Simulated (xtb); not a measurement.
**CH3ClFGa (SMILES [CH3][Ga]([F])[Cl]): GFN1-xTB**

Aim: the vertical ionisation energy of CH3ClFGa at GFN1-xTB, from 2 runs. 

The calculation is run with xtb 6.7.1.

19 further runs of the same task are left out: 19 set aside as unsound or not needed.

## (1) The structure to begin with

CH3ClFGa: 7 atoms, total charge 0, spin state singlet. As SMILES, `[CH3][Ga]([F])[Cl]`. Geometry: a GFN2-xTB relaxation, a rough one for these elements and not checked as a minimum.

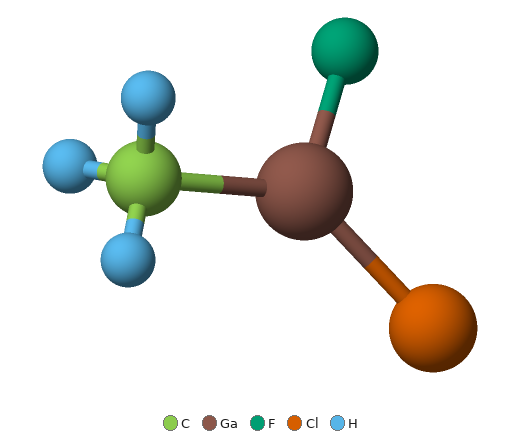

The structure, seen from a chosen angle (carbon green, gallium brown, fluorine teal, chlorine orange, hydrogen blue).

## (2) Energy and gradient at GFN1-xTB

Contents of xcontrol:

```
$chrg 0
$spin 0
$end
```

Contents of struc.tmol:

```
$coord
     -0.188424591886      1.916560235595     -0.246628156525  c
      0.090914723856     -1.894960665991      0.154636288778  ga
      2.573901468047     -2.744959476848      2.240062450870  f
     -1.836265772560     -5.039351553801     -1.250564057494  cl
     -1.904995111713      2.410043315780     -1.267401517264  h
     -0.201274729534      2.753179785490      1.635350090990  h
      1.466144013791      2.599507257035     -1.265473996617  h
$end
```

On the command line:

```bash
$ xtb --gfn1 --input xcontrol --grad -- struc.tmol | tee struc.out
```

The log of the run:

```text
* xtb version 6.7.1
[...]
[WARNING] Please study the warnings concerning your input carefully
-1- prog_main_parseArguments: The use of '--gfn1' is discouraged, please use '--gfn 1' next time
########################################################################
[...]
          :  # basis functions                  34          :
[...]
          :  # electrons                        24          :
[...]
          :  Hamiltonian                  GFN1-xTB          :
[...]
          :  net charge                          0          :
          :  unpaired electrons                  0          :
[...]
   *** convergence criteria satisfied after 9 iterations ***
[...]
         ::                     SUMMARY                     ::
         :::::::::::::::::::::::::::::::::::::::::::::::::::::
         :: total energy             -14.542741100620 Eh    ::
         :: gradient norm              0.039447834965 Eh/a0 ::
         :: HOMO-LUMO gap              5.573164831066 eV    ::
         ::.................................................::
         :: SCC energy               -14.610961471269 Eh    ::
         :: -> electrostatic           0.035073377300 Eh    ::
         :: repulsion energy           0.069966230909 Eh    ::
         :: dispersion energy         -0.001745860259 Eh    ::
         :: halogen bond corr.         0.000000000000 Eh    ::
         :: add. restraining           0.000000000000 Eh    ::
         :: total charge              -0.000000000000 e     ::
         :::::::::::::::::::::::::::::::::::::::::::::::::::::
[...]
        12        2.0000           -0.4442091             -12.0875 (HOMO)
        13                         -0.2393991              -6.5144 (LUMO)
[...]
     #   Z sym  total        # sym  WBO       # sym  WBO       # sym  WBO
 ---------------------------------------------------------------------------
     1   6 c    3.979 --     5 h    0.957     6 h    0.948     7 h    0.947
                             2 ga   0.918     4 cl   0.128
     2  31 ga   3.238 --     4 cl   1.240     3 f    0.950     1 c    0.918
     3   9 f    1.089 --     2 ga   0.950
     4  17 cl   1.427 --     2 ga   1.240     1 c    0.128
     5   1 h    1.001 --     1 c    0.957
     6   1 h    0.998 --     1 c    0.948
     7   1 h    0.999 --     1 c    0.947
 ---------------------------------------------------------------------------
[...]
          | TOTAL ENERGY              -14.542741100620 Eh   |
          | GRADIENT NORM               0.039447834965 Eh/α |
          | HOMO-LUMO GAP               5.573164831066 eV   |
           -------------------------------------------------
[...]
```

Standard error:

```text
normal termination of xtb
```

It took 0.03 s on 1 thread of Intel Xeon 6975P-C (Granite Rapids), shared host.

## (3) The doublet cation

Contents of mol.coord:

```
$coord
     -0.188424591886      1.916560235595     -0.246628156525  c
      0.090914723856     -1.894960665991      0.154636288778  ga
      2.573901468047     -2.744959476848      2.240062450870  f
     -1.836265772560     -5.039351553801     -1.250564057494  cl
     -1.904995111713      2.410043315780     -1.267401517264  h
     -0.201274729534      2.753179785490      1.635350090990  h
      1.466144013791      2.599507257035     -1.265473996617  h
$end
```

On the command line:

```bash
$ xtb --json --grad -c 1 --uhf 1 --gfn1 -- mol.coord > mol.out 2> xtb.err
```

The log of the run:

```text
* xtb version 6.7.1
[...]
[WARNING] Please study the warnings concerning your input carefully
-1- prog_main_parseArguments: The use of '--gfn1' is discouraged, please use '--gfn 1' next time
########################################################################
[...]
          :  # basis functions                  34          :
[...]
          :  # electrons                        23          :
[...]
          :  Hamiltonian                  GFN1-xTB          :
[...]
          :  net charge                          1          :
          :  unpaired electrons                  1          :
[...]
   *** convergence criteria satisfied after 14 iterations ***
[...]
         ::                     SUMMARY                     ::
         :::::::::::::::::::::::::::::::::::::::::::::::::::::
         :: total energy             -13.992141557892 Eh    ::
         :: gradient norm              0.033813413614 Eh/a0 ::
         :: HOMO-LUMO gap              5.601398149038 eV    ::
         ::.................................................::
         :: SCC energy               -14.060361928541 Eh    ::
         :: -> electrostatic           0.124557128202 Eh    ::
         :: repulsion energy           0.069966230909 Eh    ::
         :: dispersion energy         -0.001745860259 Eh    ::
         :: halogen bond corr.         0.000000000000 Eh    ::
         :: add. restraining           0.000000000000 Eh    ::
         :: total charge               1.000000000001 e     ::
         :::::::::::::::::::::::::::::::::::::::::::::::::::::
[...]
        12        1.0009           -0.6577846             -17.8992 (HOMO)
        13                         -0.4519370             -12.2978 (LUMO)
[...]
     #   Z sym  total        # sym  WBO       # sym  WBO       # sym  WBO
 ---------------------------------------------------------------------------
     1   6 c    3.756 --     5 h    0.947     6 h    0.935     7 h    0.935
                             2 ga   0.684     4 cl   0.171
     2  31 ga   3.102 --     4 cl   1.331     3 f    0.968     1 c    0.684
     3   9 f    1.244 --     2 ga   0.968     4 cl   0.183
     4  17 cl   1.696 --     2 ga   1.331     3 f    0.183     1 c    0.171
     5   1 h    0.989 --     1 c    0.947
     6   1 h    0.984 --     1 c    0.935
     7   1 h    0.985 --     1 c    0.935
 ---------------------------------------------------------------------------
[...]
          | TOTAL ENERGY              -13.992141557892 Eh   |
          | GRADIENT NORM               0.033813413614 Eh/α |
          | HOMO-LUMO GAP               5.601398149038 eV   |
           -------------------------------------------------
[...]
```

Standard error:

```text
normal termination of xtb
```

It took 0.025 s on 1 thread of Intel Xeon 6975P-C (Granite Rapids), shared host.

## (4) Outcome

At GFN1-xTB:

| quantity | value |
| --- | --- |
| singlet CH3ClFGa: total energy | -14.54274 Eh |
| singlet CH3ClFGa: dipole moment | 3.80 D |
| singlet CH3ClFGa: HOMO energy | -12.09 eV |
| singlet CH3ClFGa: LUMO energy | -6.51 eV |
| singlet CH3ClFGa: HOMO–LUMO gap | 5.57 eV |
| singlet CH3ClFGa: dispersion energy | -4.58 kJ/mol |
| singlet CH3ClFGa: largest force on an atom | 1.477 eV/Å |
| doublet cation: total energy | -13.99214 Eh |
| doublet cation: HOMO energy (partly filled) | -17.90 eV |
| doublet cation: LUMO energy | -12.30 eV |
| doublet cation: dispersion energy | -4.58 kJ/mol |
| doublet cation: largest force on an atom | 1.095 eV/Å |
| vertical ionisation energy (to the doublet cation) | 14.983 eV |

**Reading.** The vertical ionisation energy comes to 14.98 eV (346 kcal/mol). The largest force (singlet CH3ClFGa) is 1.48 eV/Å: the shape isn't a stationary point for this species at this level. xTB total energies overstate such differences by several eV unless an empirical shift is taken off; none is applied here.
